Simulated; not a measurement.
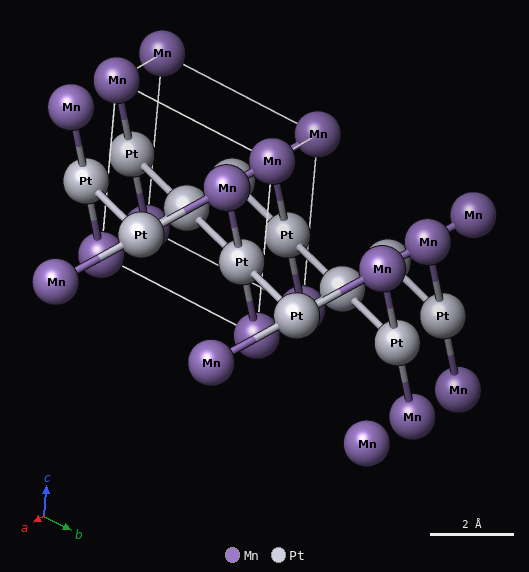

Crystalline MnPt₂ (a generated structure, set up in I4/mmm), before the relaxation. Style: ball-and-stick. Shown: the cell of the calculation, repeated 2 × 2 × 1 with one cell outlined, slightly off an axis.

Level of theory: DFT PBE, scalar-relativistic, plane waves, PAW.

The input:
```yaml
crystal:
  lattice:
    - [-2.4968935672, 2.4968935672, 2.5252994014]
    - [2.4968935672, -2.4968935672, 2.5252994014]
    - [2.4968935672, 2.4968935672, -2.5252994014]
  atoms:
    - { symbol: Mn, position: [0.0, 0.0, 0.0], spin: 4.35 }
    - { symbol: Pt, position: [0.5, 0.0, 0.5], spin: 0.2 }
    - { symbol: Pt, position: [0.0, 0.5, 0.5], spin: 0.2 }
basis:
  ecutwfc: 420
kpoints:
  mp_grid: { grid: [14, 14, 14] }
hamiltonian:
  xc: pbe
scf:
  occupations: { method: gaussian, width: 0.1 }
output:
  forces: true
  stress: true
  eigenvalues: true
  populations: true
magnetization:
  spin_polarized: true
relax:
  adjacent_minimum: "off"
  f_tol: 0.01
  max_steps: 80
  cell: { stress_tol: 0.05 }
```

Launched with:
```bash
dft run input.yaml --threads 4 --pin off --max-ram 8192MiB --backend cpu --events-out ev --progress --plain --runs-dir out
```

**Where does the relaxation end?**

No atom moves by more than 0.005 Å relative to the cell. Cell: a = b = c 4.341 → 4.334 Å (−0.2 %), α 109.8° → 110.0°, β 109.8° → 110.0°, γ 108.9° → 108.4°. Volume −0.5 %. Some distances before and after: Mn1–Pt2 2.497 → 2.486 Å, Pt2–Pt3 2.525 → 2.534 Å. The space group stays I4/mmm (No. 139). After 4 accepted moves (5 points after the start) the energy has fallen by 0.3 meV per atom. All forces vanish by symmetry, so only the cell relaxes. Pressure: −0.23 GPa at the start and 0.00 GPa at the end. The SCF was repeated once at an unchanged geometry on a basis and grid sized afresh for the cell, which shifted the energy by less than 0.05 meV per atom at most. The run took 90 s on 4 threads of Arm Neoverse V1, on a shared host, peak memory 0.95 GiB.

The structure at the end:

```
CELL_PARAMETERS angstrom
-2.48637 2.48637 2.53402
2.48637 -2.48637 2.53402
2.48637 2.48637 -2.53402
ATOMIC_POSITIONS crystal
Mn 0.00000 0.00000 0.00000
Pt 0.50000 0.00000 0.50000
Pt 0.00000 0.50000 0.50000
```
